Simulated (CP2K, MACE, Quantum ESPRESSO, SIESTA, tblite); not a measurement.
**How strongly do the parts of graphene on Mo(110) (54 atoms) bind? Programs compared**

Aim: the interaction energy between the parts of graphene on Mo(110) (54 atoms) at a plane-wave level, and what other programs and methods make of it.

The results are calculated values.

### Step 1. The structure

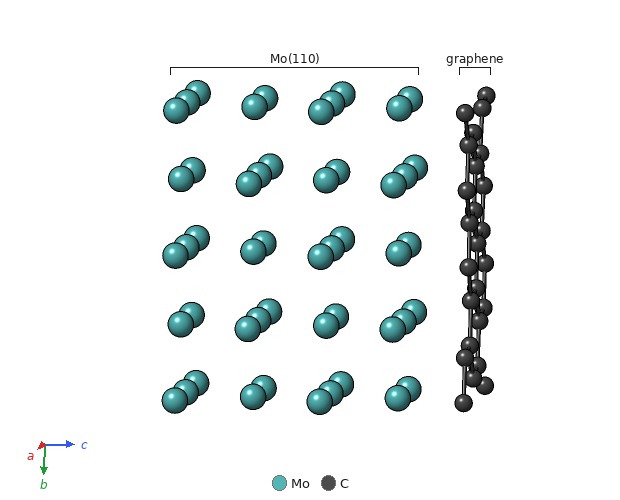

The cell (molybdenum teal, carbon dark grey). Bonds to atoms that aren't drawn are left out. Some periodic images of atoms are drawn too.

The cell holds 54 atoms (32 Mo and 22 C), with edges of 6.53, 8.89 and 23.90 Å. Recipe: 1 layer(s) of graphene at its own lattice constant on a slab of Mo(110) strained in the plane by up to 4.6 % to a common cell of 58 Å^2; gaps of 2.2 Å as starting values, 15 Å of vacuum, lowest layers held; not relaxed, displaced by a Gaussian of 0.01 Å. Lattice constants are starting values near those of PBE. Regions: Mo(110), 32 atoms; graphene, 22 atoms.

### Step 2. The reference input

Quantum ESPRESSO 7.5: Kohn-Sham DFT, PBE+D3(BJ), SSSP efficiency 1.3.0 pseudopotentials, plane waves. Its input, pw.in, for the unchanged cell:

```
&control
  calculation = 'scf'
  pseudo_dir = './pseudo'
  outdir = './tmp'
  disk_io = 'none'
  tprnfor = .true.
/
&system
  ibrav = 0
  nat = 54
  ntyp = 2
  ecutwfc = 45
  ecutrho = 360
  nosym = .true.
  occupations = 'smearing'
  smearing = 'fd'
  degauss = 0.003675
  vdw_corr = 'dft-d3'
  dftd3_version = 4
  dftd3_threebody = .false.
/
&electrons
  conv_thr = 2.7e-07
  electron_maxstep = 100
  mixing_beta = 0.2
  mixing_mode = 'local-TF'
  diagonalization = 'david'
/
ATOMIC_SPECIES
Mo 95.950 Mo.upf
C 12.011 C.upf
CELL_PARAMETERS angstrom
6.52707 0.00000 0.00000
0.46622 8.88267 0.00000
0.00000 0.00000 23.90337
ATOMIC_POSITIONS crystal
Mo 0.00254 0.49931 0.31354
Mo 0.24829 0.50097 0.40628
Mo 0.00273 0.49914 0.50085
Mo 0.24950 0.50165 0.59334
[... 48 atom lines left out ...]
C 0.72707 0.81805 0.68624
C 0.93772 0.84790 0.68582
K_POINTS gamma
```

```console
$ OMP_NUM_THREADS=1 mpirun -np 4 pw.x -in pw.in > output.txt
```

The job ended after 3.8 min (4 MPI ranks of Arm Neoverse V1, shared host; peak memory 1.8 GiB; 15 min of CPU time).

It converged with an r.m.s. force component of 0.62 eV/Å.

### Step 3. The levels

Every level solves the same cells as single points, and levels with atom-centred bases add cells with ghost atoms. CPU time is summed over a level's finished runs, on a host shared with the other runs, so it is rough; the force column is the median over cells of the r.m.s. difference of force components from the reference.

| level | basis or training data | k-points | runs finished | CPU time | peak memory (GiB) | force difference (meV/Å) |
| --- | --- | --- | --- | --- | --- | --- |
| QE, PBE+D3(BJ) | plane waves, SSSP efficiency, 45/360 Ry | Γ | 7 of 7 | 88 min | 1.8 | reference |
| CP2K double zeta, PBE+D3(BJ) | DZVP-UZH, GTH-PBE potentials, 600 Ry | Γ | 9 of 9 | - | - | 28 |
| CP2K double zeta, BLYP+D3(BJ) | DZVP-MOLOPT-SR, GTH-BLYP potentials, 600 Ry | Γ | 9 of 9 | - | - | 75 |
| tblite GFN1-xTB | tight binding with its own dispersion term | Γ | 7 of 7 | - | - | 629 |
| MACE MP-0b3 medium | trained on PBE(+U) plane-wave data | - | 7 of 7 | - | - | 563 |
| MACE MPA-0 medium | trained on PBE(+U) plane-wave data | - | 7 of 7 | - | - | 486 |

The reference's own r.m.s. force component runs from 550 to 1710 meV/Å over these cells.

### Step 4. Interaction energy

Whole cell less its two parts, each frozen at its place in the whole and solved in the same cell at the same level, so that each level's energy zero cancels. The face is 57.98 Å²; the nearest atoms of the two parts stand 2.20 Å apart. Counterpoise: each part solved again with the other's basis functions left in place, without its atoms.

```csv
level,interaction (eV),per area (meV/Å²),with counterpoise (meV/Å²),pairwise dispersion term (meV/Å²),the rest (meV/Å²),"net force on the upper part, outwards (eV/Å)"
"QE, PBE+D3(BJ)",-1.792,-30.9,-,-48.4,17.5,3.40
"CP2K double zeta, PBE+D3(BJ)",-1.115,-19.2,-11.8,-48.2,29.0,4.85
"CP2K double zeta, BLYP+D3(BJ)",-0.437,-7.5,-0.7,-101.9,94.4,8.25
tblite GFN1-xTB,16.959,292.5,-,-,-,16.22
MACE MP-0b3 medium,7.210,124.4,-,-,-,10.57
MACE MPA-0 medium,9.443,162.9,-,-,-,4.12
```

The rest is the uncorrected interaction less the dispersion term. Worked for the reference: -65224.1616 eV for the whole, less -59698.0427 and -5524.3274 eV for the parts, leaves -1.7915 eV; over 57.98 Å² that is -30.9 meV/Å², or -0.50 J/m².

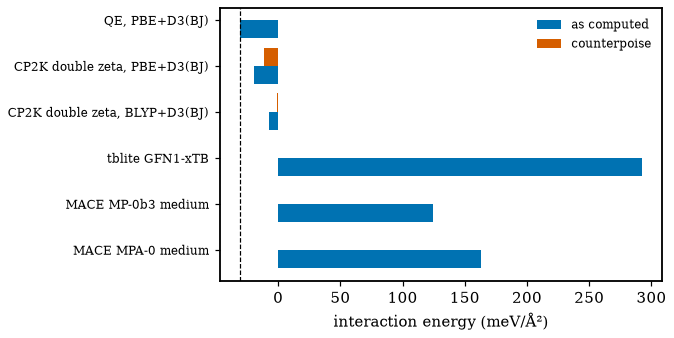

Interaction energy per area by level; the dashed line is the plane-wave reference.

### Step 5. Moving the upper part

The upper part is moved rigidly along the normal; energies are in meV/Å², less that of the unmoved cell at the same level, with no counterpoise.

```
                        level  -0.3 Å  +0.4 Å   +1.2 Å     +3 Å
               QE, PBE+D3(BJ)   98.60    9.64     2.66    20.05
 CP2K double zeta, PBE+D3(BJ)  109.36    2.43    -7.39     8.63
CP2K double zeta, BLYP+D3(BJ)  126.95  -16.90   -42.19    -6.52
              tblite GFN1-xTB  146.38  -89.60  -225.18  -266.33
           MACE MP-0b3 medium  115.02  -28.40   -31.32  -128.63
            MACE MPA-0 medium   52.78  -21.08   -46.38  -145.70
```

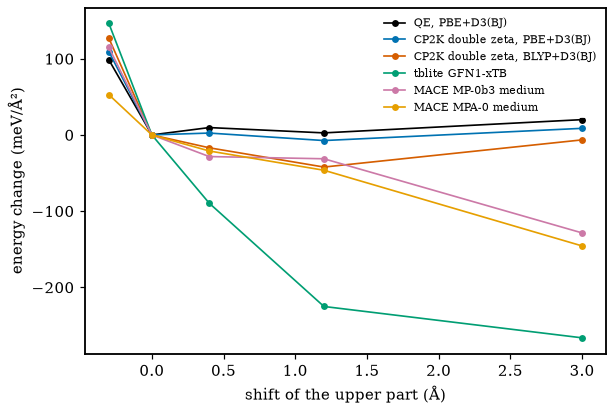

Energy against the shift of the upper part.

### Step 6. Findings

With plane waves (PBE+D3(BJ)) the parts bind by 30.9 meV/Å² at this geometry: the dispersion term gives -48.4 and the rest 17.5 meV/Å². The reference's net force on the upper part is 3.4 eV/Å away from the lower one, so its minimum lies at another spacing. CP2K double zeta, PBE+D3(BJ) gives -19.2 meV/Å²; counterpoise takes 7.4 off the binding and leaves -11.8, farther from the reference.

CP2K double zeta, PBE+D3(BJ) shares the reference's dispersion term within 1 meV/Å², so agreement with it tests only the rest. Other functionals: CP2K double zeta, BLYP+D3(BJ) -7.5 (-0.7 with counterpoise) meV/Å². The learned potentials give 124.4 (MACE MP-0b3 medium) and 162.9 (MACE MPA-0 medium) meV/Å². They carry no dispersion term, so the fair yardstick is the reference without it, 17.5 meV/Å². MACE MP-0b3 medium and MACE MPA-0 medium lie over 10 meV/Å² from it. tblite GFN1-xTB gives 292.5 meV/Å², the wrong sign. Among the positions run, the reference is lowest at the unmoved cell; CP2K double zeta, PBE+D3(BJ) at +1.2 Å, CP2K double zeta, BLYP+D3(BJ) at +1.2 Å, tblite GFN1-xTB at +3 Å, MACE MP-0b3 medium at +3 Å and MACE MPA-0 medium at +3 Å.

**Limits.** The parts are frozen, so their deformation isn't counted. Without counterpoise, atom-centred bases tend to overbind, since each part borrows the other's functions; counterpoise can overcorrect a small basis. The parts also feel their periodic images across the vacuum, and no dipole correction is made. No level relaxed the geometry, so these aren't equilibrium binding energies. The reference samples only Γ, in a cell whose shortest periodic width is 7 Å. The reference isn't exact: its cutoffs and mesh weren't converged further here. The learned potentials mimic data converged in k, so the sampling error of the reference's coarse mesh counts against them here, while programs on the same mesh share it. CP2K warns in some runs that its smearing reaches the highest orbitals computed, so too few empty orbitals were added. Spin–orbit coupling is left out. The reference has no spin polarisation, so local moments can't form. Where levels are smeared, the DFT runs use Fermi–Dirac occupations at 580 K (0.05 eV), and energies are free energies.

[Logs are printed without paths, hosts, clocks, repeated set-up lines and the standing remarks that a program may print on its own settings, such as how far it seeks lower states.]

[Hosts, paths, dates, database ids (printed as entryN), source tags and the programs' standing remarks are cut or masked in the printed files.]
